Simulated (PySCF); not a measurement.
# quartet CaF at 5 levels

Wanted: a comparison of 5 runs (UB3LYP/6-31G*, U-wB97M-V/def2-TZVPP, UM06-L/def2-TZVPP, UTPSS/def2-TZVPP, USCS-MP2/def2-TZVPP) of quartet CaF. 

The results are computed with PySCF 2.14.0.

8 further runs of the same task are left out: 1 that didn't finish, 7 set aside as unsound or not needed.

## Step 1: The system as given

CaF: 2 atoms, total charge 0, spin state quartet. As SMILES of the parent species, `[F][Ca]`. The shape is that of a PBE0-D4/def2-TZVP optimisation. That shape belongs to the parent species and isn't relaxed for this state.

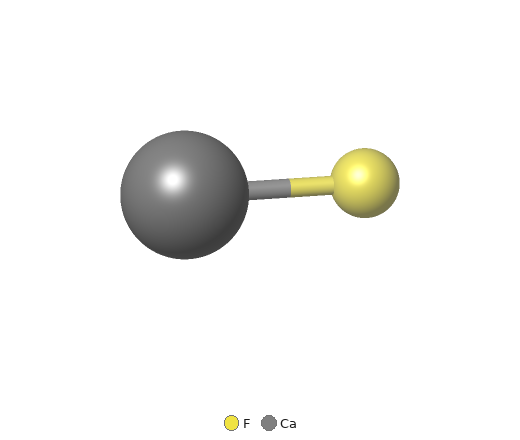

The structure, seen from a chosen angle (fluorine yellow, calcium grey).

## Step 2: A single-point energy at UB3LYP/6-31G(d) (spherical functions) (run 1)

Contents of job.py:

```python
from pyscf import gto, dft

molecule = gto.M(
    atom='''
F    0.000000   0.000000  -0.048360
Ca   0.000000   0.000000   1.901310
''',
    charge=0,
    verbose=4,
    max_memory=1860,
    spin=3,
    basis='6-31g*',
)

mf = dft.UKS(molecule)
mf.xc = 'b3lyp'
mf.conv_tol = 1e-10
mf.grids.level = 5
mf.kernel()
if not mf.converged:
    mf = mf.newton().run(mf.mo_coeff, mf.mo_occ)

etot = mf.e_tot
print('E = %.10f Eh' % etot)
```

Command:

```
$ OMP_NUM_THREADS=1 python job.py
```

The program printed:

```text
PySCF version 2.14.0

[INPUT] num. atoms = 2
[INPUT] num. electrons = 29
[INPUT] charge = 0
[INPUT] spin (= nelec alpha-beta = 2S) = 3
[INPUT] symmetry False subgroup None
[INPUT] Mole.unit = angstrom
[INPUT] Symbol           X                Y                Z      unit          X                Y                Z       unit  Magmom
[INPUT]  1 F      0.000000000000   0.000000000000  -0.048360000000 AA    0.000000000000   0.000000000000  -0.091387155384 Bohr   0.0
[INPUT]  2 Ca     0.000000000000   0.000000000000   1.901310000000 AA    0.000000000000   0.000000000000   3.592955177897 Bohr   0.0

nuclear repulsion = 48.8553949979227
number of shells = 16
number of NR pGTOs = 102
number of NR cGTOs = 36
basis = 6-31g*
ecp = {}

[... 34 lines left out ...]
[... the frontier-level lines of each cycle are left out ...]
[... 7 lines left out ...]
[... 11 lines left out ...]
[... 11 lines left out ...]
[... 11 lines left out ...]
[... 5 lines left out ...]

cycle= 9 E= -777.134059334136  delta_E= -6.49e-08  |g|= 0.000135  |ddm|= 0.0007


cycle= 10 E= -777.134059427793  delta_E= -9.37e-08  |g|= 6.74e-06  |ddm|= 0.00346


cycle= 11 E= -777.134059428302  delta_E= -5.09e-10  |g|= 1.28e-06  |ddm|= 0.000205


cycle= 12 E= -777.134059428323  delta_E= -2.11e-11  |g|= 7.32e-07  |ddm|= 1.68e-05


Extra cycle  E= -777.134059428337  delta_E= -1.33e-11  |g|= 7.11e-07  |ddm|= 1.08e-05
converged SCF energy = -777.134059428337  <S^2> = 3.7511267  2S+1 = 4.0005633
E = -777.1340594283 Eh
```

Wall time 5.1 s (1 thread of Arm Neoverse V1, shared host); peak memory 0.23 GiB.

## Step 3: The energy at U-wB97M-V/def2-TZVPP (run 2)

Contents of calc.py:

```python
from pyscf import gto, dft

mol = gto.M(
    atom='F 0.000000 -0.000000 -0.048360; Ca -0.000000 0.000000 1.901310',
    verbose=3,
    max_memory=1860,
    spin=3,
    basis='def2-tzvpp',
)

calc0 = dft.UKS(mol, xc='wb97m-v')
calc0.conv_tol = 1e-10
calc0.nlcgrids.level = 1
calc0.grids.level = 5
calc0.kernel()
if not calc0.converged:
    calc0 = calc0.newton().run(calc0.mo_coeff, calc0.mo_occ)

energy = calc0.e_tot
print('E(%s) = %.9f' % ('WB97M-V', energy))
```

Command:

```
$ OMP_NUM_THREADS=1 python calc.py
```

The program printed:

```text
WARN: HOMO 0.00982869515687986 >= LUMO -0.60456973531686

WARN: HOMO -0.130111592857375 >= LUMO -0.382405801728666

WARN: HOMO -0.127628800050765 >= LUMO -0.318843077236139

WARN: HOMO -0.127451827076683 >= LUMO -0.317195891083479

WARN: HOMO -0.127939214405345 >= LUMO -0.31339757299348

WARN: HOMO -0.128181697081821 >= LUMO -0.312382167378097

WARN: HOMO -0.128927781874467 >= LUMO -0.311238522737959

WARN: HOMO -0.129425014397157 >= LUMO -0.3102210557105

WARN: HOMO -0.130179204042122 >= LUMO -0.309302345410508

WARN: HOMO -0.131784076907664 >= LUMO -0.307624741625254

WARN: HOMO -0.130850529719652 >= LUMO -0.307121319761904

WARN: HOMO -0.130970116700574 >= LUMO -0.307241858743531

WARN: HOMO -0.131249609980848 >= LUMO -0.30727623969166

WARN: HOMO -0.13117720584971 >= LUMO -0.307266906464228

WARN: HOMO -0.131148150591549 >= LUMO -0.307247378960781

WARN: HOMO -0.131188434494973 >= LUMO -0.307254031571716

WARN: HOMO -0.131178185277534 >= LUMO -0.307246933688035

WARN: HOMO -0.131174906152566 >= LUMO -0.307245972366502

WARN: HOMO -0.131175061807475 >= LUMO -0.307246050914998

WARN: HOMO -0.131175050524405 >= LUMO -0.307246128170249

converged SCF energy = -777.148810797344  <S^2> = 3.7518471  2S+1 = 4.0009234
E(WB97M-V) = -777.148810797
```

Run time: 43 s. Hardware: 1 thread of Arm Neoverse V1, shared host; peak memory 0.36 GiB.

Runs 3 to 4 aren't shown in full; the table further down has their settings and results.

## Step 4: The energy at USCS-MP2/def2-TZVPP (run 5)

Contents of run.py:

```python
from pyscf import gto, mp

mol = gto.M(
    atom='''
F    0.000000   0.000000  -0.048360
Ca   0.000000   0.000000   1.901310
''',
    max_memory=1860,
    spin=3,
    verbose=3,
    basis='def2-tzvpp',
)

mf = mol.UHF()
mf.conv_tol = 1e-10
mf.kernel()
if not mf.converged:
    mf = mf.newton().run(mf.mo_coeff, mf.mo_occ)

pt = mp.MP2(mf, frozen=6).run()
e_final = mf.e_tot + 1.2 * pt.e_corr_os + pt.e_corr_ss / 3
print('E = %.10f Eh' % e_final)
```

Command:

```
$ OMP_NUM_THREADS=1 python run.py
```

The program printed:

```text
WARN: HOMO 0.0305913567313494 >= LUMO -0.685015778544949

WARN: HOMO -0.145123353454927 >= LUMO -0.206296920259248

converged SCF energy = -776.061113100732  <S^2> = 3.7540814  2S+1 = 4.0020402
E(UMP2) = -776.438183456773  E_corr = -0.377070356040901
E(SCS-UMP2) = -776.424766811474  E_corr = -0.363653710741922
E = -776.4247668115 Eh
```

Wall time 1.7 s (1 thread of Arm Neoverse V1, shared host); peak memory 0.15 GiB.

## Step 5: Overview of the runs

| run | level | nlc grid | integration grid | energy (Eh) | dipole moment (D) of the reference | HOMO energy (eV) | ⟨S²⟩ | wall time |
| --- | --- | --- | --- | --- | --- | --- | --- | --- |
| 1 | UB3LYP/6-31G* (spherical functions) | – | 5 | -777.134059 | 1.88 | -2.51 | 3.751 | 5.1 s |
| 2 | U-wB97M-V/def2-TZVPP | 1 | 5 | -777.148811 | 3.04 | -3.57 | 3.752 | 43 s |
| 3 | UM06-L/def2-TZVPP | – | 5 | -777.172653 | 2.32 | -2.07 | 3.754 | 46 s |
| 4 | UTPSS/def2-TZVPP | – | 5 | -777.243249 | 2.44 | -2.09 | 3.752 | 20 s |
| 5 | USCS-MP2/def2-TZVPP | – | – | -776.424767 | 2.71 | -4.16 | 3.754 | 1.7 s |

## Step 6: Results

```
                                                         quantity          value
                                              run 5: total energy  -776.42477 Eh
                      run 5: dipole moment (Hartree–Fock density)         2.71 D
run 5: HOMO energy (Hartree–Fock orbitals) (highest over α and β)       -4.16 eV
 run 5: LUMO energy (Hartree–Fock orbitals) (lowest over α and β)       -2.95 eV
               run 5: correlation energy (6 core orbitals frozen)     -363.7 mEh
                         run 5: ⟨S²⟩ of the reference determinant          3.754
```

Over runs 1, 2, 3, 4 the dipole moment (its size) runs from 1.88 D (UB3LYP/6-31G*) to 3.04 D (U-wB97M-V/def2-TZVPP). The two ends differ in method and basis. Totals of different functionals can't be ranked against each other. All runs together took 1.9 min, the longest 46 s.
